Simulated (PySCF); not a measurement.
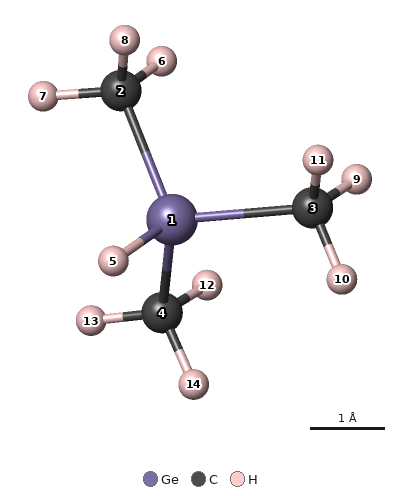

Figure 1. The input geometry (ball-and-stick view, seen at a tilt; atoms are numbered from 1 in the order of the input). Sticks mark near contacts. Bond lengths as drawn: C–Ge 1.96 to 2.01 Å, C–H 1.04 to 1.10 Å and Ge–H 1.49 Å.

## Run report: C$_{3}$H$_{10}$Ge, geometry relaxation

The run: geometry relaxation of C$_{3}$H$_{10}$Ge, SMILES [CH3][GeH]([CH3])[CH3]. Method and program: PBE0-D3(BJ)/def2-SVP geometry optimisation, gas phase (PySCF 2.14.0).

Input file:
```
{"job": {"xc": "PBE0", "basis": "def2-SVP", "d3": "d3bj", "grid": 2, "kind": "geom", "shake": 0.01}, "charge": 0, "multiplicity": 1}
Ge     0.390949    -0.046102     0.363825
C      0.681138    -1.464843    -0.960721
C     -1.401690    -0.274370     1.232609
C      0.478526     1.748254    -0.529164
H      1.453554    -0.087331     1.406431
H     -0.069728    -1.418121    -1.744385
H      1.672148    -1.361024    -1.424498
H      0.652141    -2.433820    -0.495824
H     -2.182014    -0.241473     0.523720
H     -1.573173     0.509508     1.978829
H     -1.437139    -1.230575     1.764361
H     -0.321480     1.818173    -1.280274
H      1.378058     1.914930    -1.015812
H      0.272233     2.552186     0.195314
```

The first line tells a small driver script what to run in PySCF; the rest is the geometry in Å.

Hardware: 1 CPU thread, shared host.

Launched with:
```bash
OMP_NUM_THREADS=1 python <driver script> task.json out
```

The program's output:
```
step   0  E = -2196.59407805  max force = 0.050502
step   1  E = -2196.60025105  max force = 0.006483
step   2  E = -2196.60136744  max force = 0.003462
step   3  E = -2196.60180266  max force = 0.001072
step   4  E = -2196.60182365  max force = 0.000491
step   5  E = -2196.60184651  max force = 0.000474
step   6  E = -2196.60187216  max force = 0.001158
step   7  E = -2196.60191464  max force = 0.001617
step   8  E = -2196.60194632  max force = 0.001171
step   9  E = -2196.60195778  max force = 0.000344
optimisation converged
```

Trajectory as extended XYZ (Å, eV, eV/Å), 10 frames, from step=0 to step=9:
```
14
Properties=species:S:1:pos:R:3:forces:R:3 step=0 energy=-59772.36939
Ge    0.3910   -0.0461    0.3638   -1.2884   0.6484  -0.8515
C     0.6811   -1.4648   -0.9607    0.4257   0.8135   0.0651
C    -1.4017   -0.2744    1.2326    1.8965   0.0762   0.8209
C     0.4785    1.7483   -0.5292   -2.5969  -0.9044   1.3706
H     1.4535   -0.0873    1.4064    0.7533  -0.1104   0.7745
H    -0.0697   -1.4181   -1.7444   -0.3461   0.0028  -0.3187
H     1.6722   -1.3610   -1.4245    0.0333   0.0887  -0.0442
H     0.6521   -2.4338   -0.4958   -0.1316  -0.8180   0.4016
H    -2.1820   -0.2415    0.5237   -1.2368   0.0319  -1.2128
H    -1.5732    0.5095    1.9788    0.0334   0.1840   0.0523
H    -1.4371   -1.2306    1.7644   -0.0013  -0.2233   0.0156
H    -0.3215    1.8182   -1.2803   -0.0666  -0.1077  -0.0790
H     1.3781    1.9149   -1.0158    2.3265   0.3873  -1.0460
H     0.2722    2.5522    0.1953    0.1991  -0.0689   0.0515
14
Properties=species:S:1:pos:R:3:forces:R:3 step=1 energy=-59772.53736
Ge    0.3585   -0.0092    0.3715    0.2734  -0.0604   0.1534
C     1.0767   -0.8194   -1.2558   -0.2240  -0.3122   0.0234
C    -1.1904   -1.0141    0.9894   -0.3334   0.1822   0.1180
C    -0.1290    1.8457    0.0204    0.1195  -0.0060  -0.2220
H     1.4527   -0.0536    1.4776   -0.0803   0.0245  -0.0830
H     0.3554   -0.7146   -2.0825    0.0413   0.0130   0.0171
H     2.0467   -0.4242   -1.5822    0.0417   0.1231   0.0733
H     1.1932   -1.8970   -1.0506    0.0655   0.0418  -0.1224
H    -1.9669   -1.0544    0.2090    0.0448  -0.0172  -0.0158
H    -1.6148   -0.4577    1.8409   -0.0560  -0.0990   0.0223
H    -0.9809   -2.0388    1.3251    0.1512  -0.0069  -0.0498
H    -0.9746    1.8986   -0.6787   -0.0707  -0.0269  -0.0498
H     0.7410    2.2963   -0.4770    0.0023   0.2103  -0.0033
H    -0.3774    2.4411    0.9073    0.0247  -0.0664   0.1387
14
Properties=species:S:1:pos:R:3:forces:R:3 step=2 energy=-59772.56774
Ge    0.3626   -0.0112    0.3726    0.0219  -0.0107   0.0247
C     1.0716   -0.8358   -1.2542   -0.1008  -0.1780   0.0355
C    -1.2030   -1.0058    0.9969   -0.1253   0.1723   0.0708
C    -0.1182    1.8513    0.0092    0.1007  -0.0188  -0.1520
H     1.4526   -0.0504    1.4733   -0.0104   0.0080  -0.0094
H     0.3568   -0.7241   -2.0840    0.0134   0.0271   0.0012
H     2.0387   -0.4153   -1.5630   -0.0012   0.0701   0.0351
H     1.2076   -1.9138   -1.0733    0.0414   0.0164  -0.0487
H    -1.9720   -1.0560    0.2105    0.0368  -0.0164  -0.0190
H    -1.6421   -0.4728    1.8555   -0.0095  -0.0553   0.0005
H    -0.9638   -2.0290    1.3191    0.0798  -0.0108  -0.0409
H    -0.9723    1.9020   -0.6835   -0.0097  -0.0174   0.0263
H     0.7384    2.3396   -0.4808   -0.0245   0.0699   0.0250
H    -0.3667    2.4200    0.9160   -0.0128  -0.0565   0.0509
14
Properties=species:S:1:pos:R:3:forces:R:3 step=3 energy=-59772.57958
Ge    0.3646   -0.0125    0.3729   -0.0161   0.0043  -0.0329
C     1.0623   -0.8540   -1.2493    0.0109  -0.0325   0.0141
C    -1.2103   -0.9864    1.0005   -0.0083   0.0225   0.0330
C    -0.1074    1.8478   -0.0016    0.0551   0.0393  -0.0360
H     1.4524   -0.0471    1.4722    0.0216  -0.0053   0.0169
H     0.3520   -0.7325   -2.0808   -0.0045   0.0135  -0.0041
H     2.0216   -0.4017   -1.5412   -0.0103   0.0062  -0.0166
H     1.2232   -1.9312   -1.0927    0.0133   0.0041   0.0081
H    -1.9672   -1.0457    0.2039    0.0025  -0.0103  -0.0058
H    -1.6626   -0.4798    1.8665    0.0085  -0.0115  -0.0005
H    -0.9388   -2.0088    1.3023   -0.0181  -0.0098  -0.0111
H    -0.9691    1.8935   -0.6852   -0.0040   0.0026   0.0193
H     0.7343    2.3747   -0.4781   -0.0194  -0.0180   0.0253
H    -0.3646    2.3824    0.9248   -0.0311  -0.0051  -0.0096
14
Properties=species:S:1:pos:R:3:forces:R:3 step=4 energy=-59772.58016
Ge    0.3654   -0.0126    0.3722   -0.0152   0.0046  -0.0085
C     1.0629   -0.8561   -1.2494    0.0037  -0.0091   0.0065
C    -1.2114   -0.9855    1.0015    0.0131   0.0113   0.0071
C    -0.1061    1.8493   -0.0024    0.0252   0.0057  -0.0074
H     1.4546   -0.0479    1.4721    0.0037  -0.0029   0.0012
H     0.3506   -0.7357   -2.0796   -0.0034  -0.0002   0.0005
H     2.0192   -0.3996   -1.5448   -0.0055   0.0050  -0.0104
H     1.2292   -1.9323   -1.0923    0.0064   0.0037   0.0069
H    -1.9683   -1.0433    0.2047   -0.0020   0.0001  -0.0024
H    -1.6625   -0.4822    1.8696    0.0050  -0.0012   0.0024
H    -0.9420   -2.0098    1.2989   -0.0090  -0.0053  -0.0069
H    -0.9667    1.8949   -0.6868   -0.0022  -0.0004   0.0007
H     0.7357    2.3791   -0.4735   -0.0021  -0.0081   0.0126
H    -0.3704    2.3803    0.9240   -0.0178  -0.0030  -0.0024
14
Properties=species:S:1:pos:R:3:forces:R:3 step=5 energy=-59772.58078
Ge    0.3663   -0.0126    0.3712    0.0057  -0.0010   0.0165
C     1.0636   -0.8582   -1.2494   -0.0037   0.0190  -0.0066
C    -1.2116   -0.9834    1.0018    0.0130  -0.0118  -0.0164
C    -0.1045    1.8497   -0.0023   -0.0244  -0.0181   0.0203
H     1.4569   -0.0493    1.4715   -0.0100  -0.0001  -0.0105
H     0.3460   -0.7442   -2.0764   -0.0030  -0.0171   0.0045
H     2.0135   -0.3937   -1.5532   -0.0008   0.0021  -0.0001
H     1.2405   -1.9320   -1.0888    0.0007  -0.0001   0.0022
H    -1.9700   -1.0351    0.2057   -0.0066   0.0123   0.0047
H    -1.6584   -0.4847    1.8744   -0.0002   0.0055   0.0039
H    -0.9472   -2.0116    1.2905    0.0028   0.0019  -0.0006
H    -0.9605    1.8949   -0.6926    0.0093  -0.0014  -0.0177
H     0.7397    2.3842   -0.4614    0.0146   0.0092  -0.0023
H    -0.3838    2.3747    0.9232    0.0024  -0.0005   0.0022
14
Properties=species:S:1:pos:R:3:forces:R:3 step=6 energy=-59772.58148
Ge    0.3675   -0.0129    0.3705    0.0208  -0.0047   0.0297
C     1.0641   -0.8597   -1.2498   -0.0110   0.0369  -0.0166
C    -1.2115   -0.9814    1.0012    0.0042  -0.0265  -0.0316
C    -0.1031    1.8497   -0.0012   -0.0595  -0.0341   0.0356
H     1.4589   -0.0512    1.4708   -0.0162   0.0019  -0.0152
H     0.3380   -0.7597   -2.0713   -0.0022  -0.0271   0.0074
H     2.0041   -0.3835   -1.5660    0.0034  -0.0003   0.0081
H     1.2575   -1.9295   -1.0831   -0.0017  -0.0038  -0.0021
H    -1.9739   -1.0214    0.2080   -0.0074   0.0196   0.0105
H    -1.6509   -0.4889    1.8809   -0.0032   0.0078   0.0048
H    -0.9538   -2.0148    1.2773    0.0126   0.0075   0.0045
H    -0.9486    1.8946   -0.7043    0.0181  -0.0011  -0.0297
H     0.7461    2.3909   -0.4412    0.0240   0.0214  -0.0112
H    -0.4041    2.3664    0.9223    0.0180   0.0027   0.0059
14
Properties=species:S:1:pos:R:3:forces:R:3 step=7 energy=-59772.58263
Ge    0.3696   -0.0137    0.3698    0.0305  -0.0073   0.0349
C     1.0643   -0.8608   -1.2508   -0.0183   0.0444  -0.0233
C    -1.2115   -0.9790    0.9992   -0.0108  -0.0329  -0.0397
C    -0.1012    1.8493    0.0020   -0.0831  -0.0435   0.0393
H     1.4613   -0.0549    1.4697   -0.0181   0.0033  -0.0157
H     0.3214   -0.7935   -2.0605   -0.0002  -0.0298   0.0089
H     1.9837   -0.3616   -1.5911    0.0077  -0.0023   0.0149
H     1.2919   -1.9219   -1.0722   -0.0021  -0.0067  -0.0064
H    -1.9834   -0.9932    0.2142   -0.0048   0.0215   0.0142
H    -1.6350   -0.4995    1.8938   -0.0045   0.0066   0.0053
H    -0.9650   -2.0215    1.2501    0.0210   0.0109   0.0088
H    -0.9207    1.8950   -0.7313    0.0247   0.0008  -0.0343
H     0.7590    2.4033   -0.3981    0.0278   0.0285  -0.0156
H    -0.4441    2.3507    0.9194    0.0302   0.0066   0.0086
14
Properties=species:S:1:pos:R:3:forces:R:3 step=8 energy=-59772.58349
Ge    0.3704   -0.0147    0.3699    0.0204  -0.0049   0.0223
C     1.0635   -0.8602   -1.2521   -0.0154   0.0278  -0.0168
C    -1.2120   -0.9785    0.9969   -0.0163  -0.0205  -0.0267
C    -0.1001    1.8488    0.0054   -0.0602  -0.0306   0.0229
H     1.4616   -0.0582    1.4693   -0.0111   0.0024  -0.0087
H     0.3059   -0.8269   -2.0502    0.0011  -0.0177   0.0059
H     1.9630   -0.3398   -1.6132    0.0068  -0.0018   0.0121
H     1.3242   -1.9120   -1.0635   -0.0002  -0.0049  -0.0062
H    -1.9939   -0.9676    0.2218   -0.0008   0.0124   0.0100
H    -1.6200   -0.5124    1.9059   -0.0023   0.0020   0.0039
H    -0.9731   -2.0281    1.2244    0.0174   0.0076   0.0071
H    -0.8905    1.8972   -0.7592    0.0186   0.0024  -0.0218
H     0.7708    2.4133   -0.3561    0.0183   0.0191  -0.0103
H    -0.4796    2.3378    0.9150    0.0236   0.0067   0.0062
14
Properties=species:S:1:pos:R:3:forces:R:3 step=9 energy=-59772.58381
Ge    0.3694   -0.0152    0.3705    0.0029  -0.0010   0.0053
C     1.0623   -0.8583   -1.2528   -0.0058   0.0061  -0.0045
C    -1.2130   -0.9803    0.9958   -0.0089  -0.0038  -0.0072
C    -0.1001    1.8485    0.0067   -0.0177  -0.0094   0.0052
H     1.4595   -0.0594    1.4699   -0.0022   0.0007  -0.0011
H     0.2998   -0.8401   -2.0464    0.0007  -0.0033   0.0013
H     1.9541   -0.3293   -1.6201    0.0024   0.0000   0.0042
H     1.3367   -1.9063   -1.0613    0.0012  -0.0012  -0.0027
H    -1.9995   -0.9594    0.2260    0.0008   0.0017   0.0030
H    -1.6144   -0.5204    1.9111    0.0003  -0.0014   0.0015
H    -0.9735   -2.0315    1.2142    0.0069   0.0020   0.0020
H    -0.8757    1.8998   -0.7727    0.0060   0.0018  -0.0057
H     0.7765    2.4156   -0.3391    0.0055   0.0041  -0.0025
H    -0.4918    2.3350    0.9125    0.0079   0.0035   0.0013
```

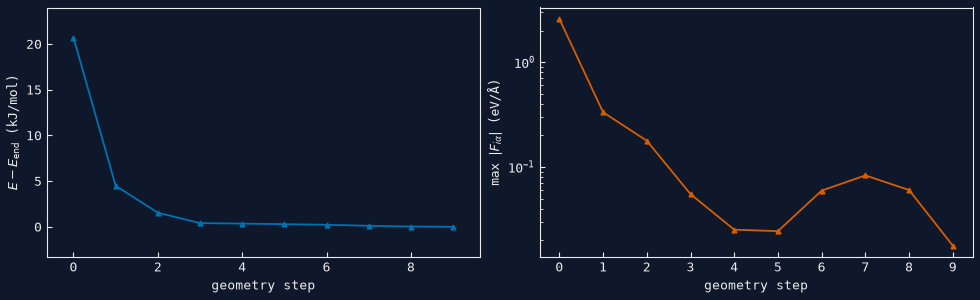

Figure 2. Progress of the relaxation, step by step (steps are counted from 0).

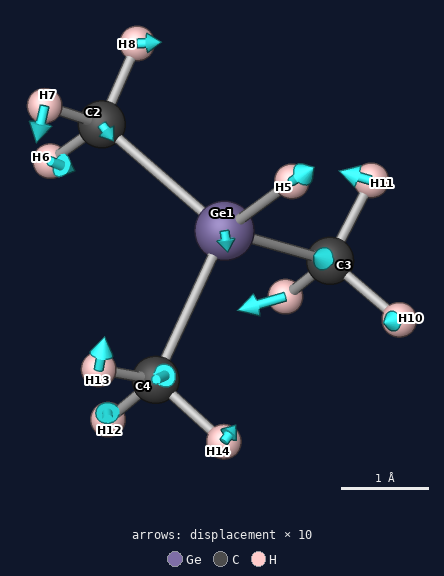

Figure 3. The starting structure with the displacements as teal arrows, magnified 10 times (ball-and-stick view, seen at a tilt). The two geometries are laid on each other by the best rigid fit. Over 9 geometry steps the energy falls by 20.7 kJ/mol. Largest force component: 2.6 eV/Å at the start, 0.018 eV/Å at the end. The atom that moves furthest after the best rigid fit is H9 (0.060 Å). By element the largest moves are H 0.060 Å, C 0.052 Å, Ge 0.027 Å. Among the contacts that change: C4–H13 1.036 → 1.100 Å, Ge1–H5 1.489 → 1.549 Å, Ge1–C3 2.005 → 1.956 Å, C3–H9 1.055 → 1.101 Å. Among the angles that change: H12–C4–H14 105.5° → 108.2°, H13–C4–H14 110.7° → 108.3°, Ge1–C4–H13 113.0° → 111.0°. (Atoms are counted from 1 in the order of the input.)

Key numbers:

| quantity | value |
| --- | --- |
| outcome | converged |
| total energy | −2196.601958 hartree |
| dipole moment | 0.56 D |
| point group | C3v |
| wall time | 76 s |
| peak memory | 0.69 GiB |

Hardware used: one thread of Arm Neoverse V1. The machine was shared with other jobs.
